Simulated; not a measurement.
## C2F3: single-point calculation

The run: single-point calculation of C2F3, multiplicity 2. Method and program: SVWN5/def2-SVP, UKS.

The geometry was optimised with B3LYP/def2-SVP.

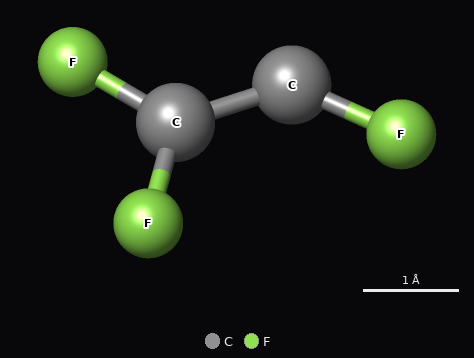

Figure 1. The input geometry (ball-and-stick view, seen at a tilt). Bond lengths as drawn: C–C 1.32 Å and C–F 1.30 to 1.32 Å.

Input:
```yaml
crystal:
  periodic: [false, false, false]
  atoms:
    - symbol: C
      position_ang: [0.169795, -0.637306, 0.055257]
    - symbol: F
      position_ang: [-0.287414, -1.594497, 0.810859]
    - symbol: C
      position_ang: [-0.202464, 0.629144, -0.031477]
    - symbol: F
      position_ang: [0.362113, 1.488284, -0.853746]
    - symbol: F
      position_ang: [-1.169129, 1.184774, 0.681008]
basis:
  gaussian:
    orbitals: def2-SVP
magnetization:
  spin_polarized: true
  initial_magnetization: 1
hamiltonian:
  xc: {name: SVWN5}
```

Run on 1 thread of Arm Neoverse V1, 24 GiB of memory available, shared host.

Command:
```bash
dft run input.yaml --threads 1 --pin off --max-ram 3480MiB --events-out events.jsonl --progress --plain --runs-dir runs
```

Output:
```
Functional definition: SVWN5
  name "SVWN5"
  exchange = slater_x
  correlation = vwn5_c
760 factors; their error is unknown
mean field evaluation 1: about -10140.9791 eV, gradient 2.0e1 eV
mean field evaluation 2: about -10140.8459 eV, gradient 2.1e1 eV
mean field evaluation 4: about -10142.7615 eV, gradient 1.8e0 eV
mean field evaluation 8: about -10142.7729 eV, gradient 1.9e-1 eV
mean field evaluation 16: about -10142.7185 eV, gradient 9.5e-5 eV
mean field -10142.71854087 eV, -372.7380313955 hartree, gradient 2.7e-5 eV, S^2 0.756622; 1 other end points of the search recorded, 0 dependent functions left out
reference -10142.71855336 eV, -372.7380318544 hartree; 20, 19 occupied and 50, 51 virtual orbitals, 760 factors
Total energy: -10142.71855336 eV, -372.7380318544 hartree
```

Key numbers:

| quantity | value |
| --- | --- |
| outcome | converged |
| total energy | −372.738032 hartree |
| basis functions | 70 |
| ⟨S²⟩ | 0.757 |
| SCF solution under orbital rotations | stable |
| wall time | 1.2 s |
| peak memory | 0.1 GiB |
